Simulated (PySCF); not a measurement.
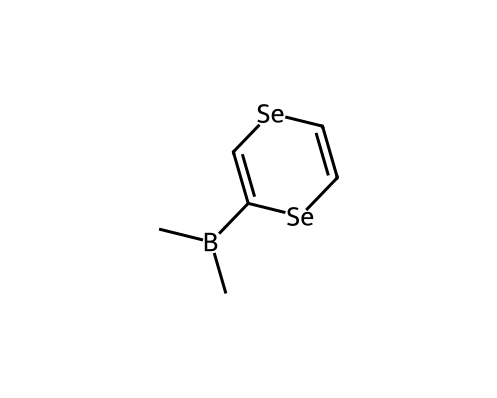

2D structure.

**Write the SMILES.**

CB(C)C1=C[Se]C=C[Se]1

**What is the molecular formula?**

C6H9BSe2.

**An optimisation with GFN2-xTB gave a structure of which point group?**

C1. Other conformers may differ.

More results for the same structure follow; atom numbers are the same in all pictures, views and colours differ. The geometry was computed by an optimisation with GFN2-xTB. No frequency run is at hand to confirm it as a minimum.

**Geometry**

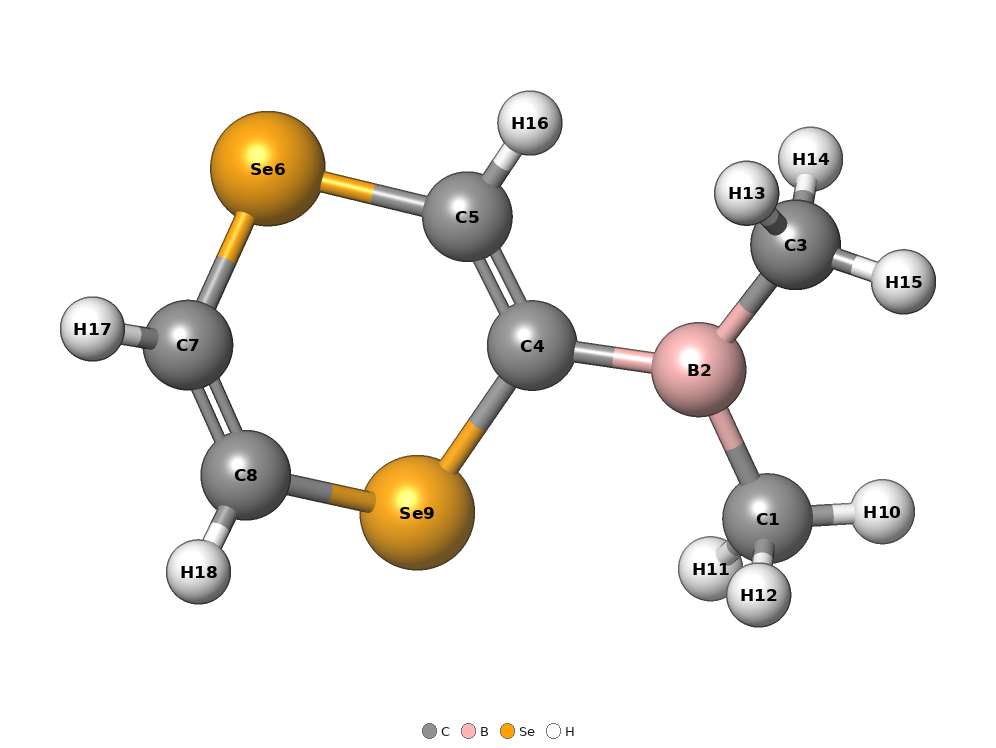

The atoms are numbered. No frequency run is at hand to confirm it as a minimum.

What are the angles B2–C1–H10, B2–C1–H11, B2–C3–H14, B2–C3–H15, B2–C4–C5, C5–C4–Se9, C5–Se6–C7, Se6–C7–C8, Se6–C7–H17, C7–C8–Se9, C8–C7–H17, Se9–C8–H18?

```csv
angle,degrees
B2–C1–H10,113.9
B2–C1–H11,112.9
B2–C3–H14,109.4
B2–C3–H15,112.9
B2–C4–C5,123.3
C5–C4–Se9,119.5
C5–Se6–C7,97.7
Se6–C7–C8,124.4
Se6–C7–H17,113.3
C7–C8–Se9,125.1
C8–C7–H17,122.2
Se9–C8–H18,113.4
```

**Charges**

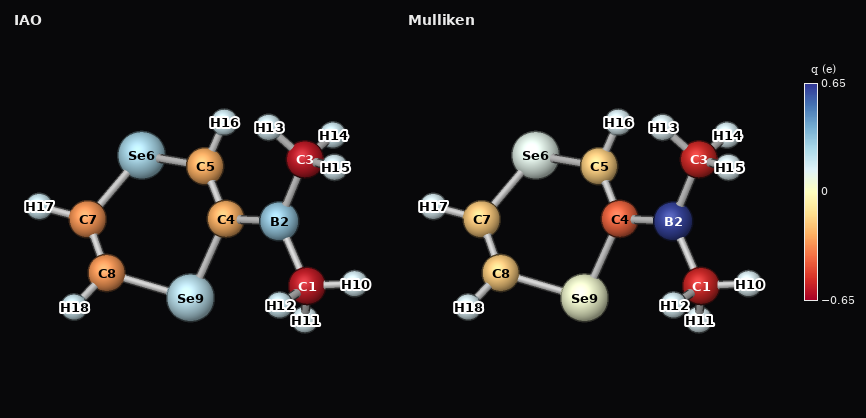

Atomic charges of one calculation by 2 schemes, on one colour scale. No frequency run is at hand to confirm it as a minimum. Computed with PBE0/pcSseg-1 (PySCF 2.14.0).

**On which atom do the schemes disagree most?**

On B2 (from 0.31 to 0.62 e).

List the charges (e), one line for each set of equivalent atoms.

```json
{"atom": "C1", "IAO": "−0.57", "Mulliken": "−0.54"}
{"atom": "B2", "IAO": "0.31", "Mulliken": "0.62"}
{"atom": "C3", "IAO": "−0.58", "Mulliken": "−0.53"}
{"atom": "C4", "IAO": "−0.25", "Mulliken": "−0.41"}
{"atom": "C5", "IAO": "−0.25", "Mulliken": "−0.17"}
{"atom": "Se6", "IAO": "0.27", "Mulliken": "0.10"}
{"atom": "C7", "IAO": "−0.30", "Mulliken": "−0.18"}
{"atom": "C8", "IAO": "−0.30", "Mulliken": "−0.17"}
{"atom": "Se9", "IAO": "0.22", "Mulliken": "0.04"}
{"atom": "H10", "IAO": "0.15", "Mulliken": "0.13"}
{"atom": "H11", "IAO": "0.15", "Mulliken": "0.13"}
{"atom": "H12", "IAO": "0.18", "Mulliken": "0.15"}
{"atom": "H13", "IAO": "0.15", "Mulliken": "0.13"}
{"atom": "H14", "IAO": "0.17", "Mulliken": "0.14"}
{"atom": "H15", "IAO": "0.15", "Mulliken": "0.13"}
{"atom": "H16", "IAO": "0.17", "Mulliken": "0.14"}
{"atom": "H17", "IAO": "0.17", "Mulliken": "0.14"}
{"atom": "H18", "IAO": "0.17", "Mulliken": "0.14"}
```

**NMR shielding**

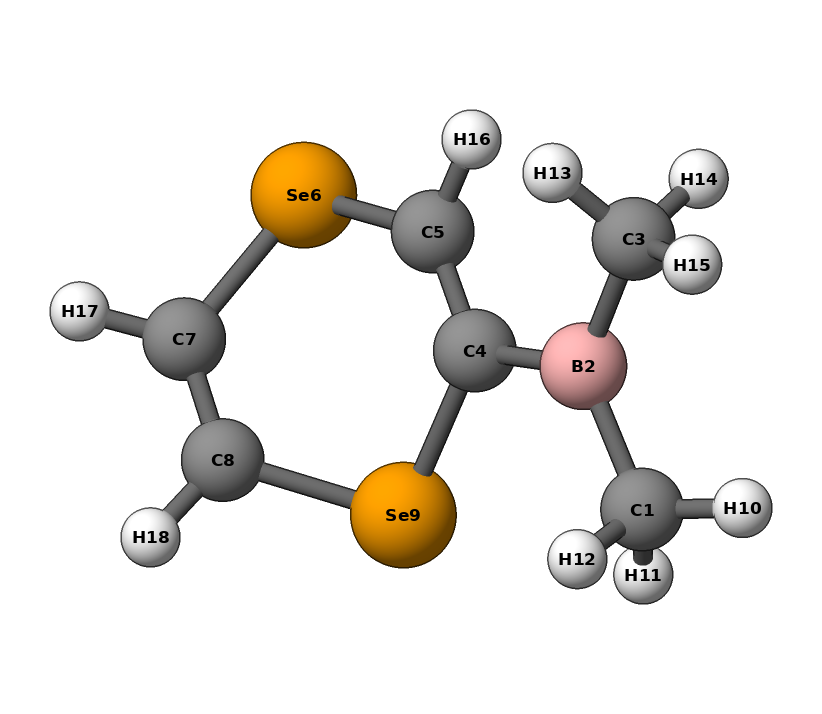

No frequency run is at hand to confirm it as a minimum. Method: GIAO PBE0/pcSseg-1 NMR shielding, non-relativistic, gas phase (PySCF 2.14.0). Principal shieldings σ11 ≤ σ22 ≤ σ33, span Ω = σ33 − σ11, skew κ = 3(σiso − σ22)/Ω.

Give the shielding tensors of the B atoms.

```json
{"atom": "B2", "σ11": "−42.9", "σ22": "16.6", "σ33": "115.0", "σiso": "29.6", "Ω": "157.9", "κ": "0.25"}
```

Shieldings and span in ppm.

**Electronic properties**

No frequency run is at hand to confirm it as a minimum. Level of theory: PBE0/pcSseg-1, gas phase (PySCF 2.14.0).

**Estimate the HOMO energy (Kohn–Sham orbital).**

−5.84 eV.

**What is the dipole moment?**

1.15 D.

**Estimate the HOMO–LUMO gap.**

4.06 eV.

Mulliken values depend strongly on the basis set and can even reverse the polarity of a bond. The geometry is semi-empirical. Around B, Se such bond lengths and angles can be off by a tenth of an ångström or more and by several degrees, and values that hang on the shape move with them.

Cost: the PBE0/pcSseg-1 NMR shielding run behind this (18 atoms in its input) took 1.7 min on one thread (processor not recorded).
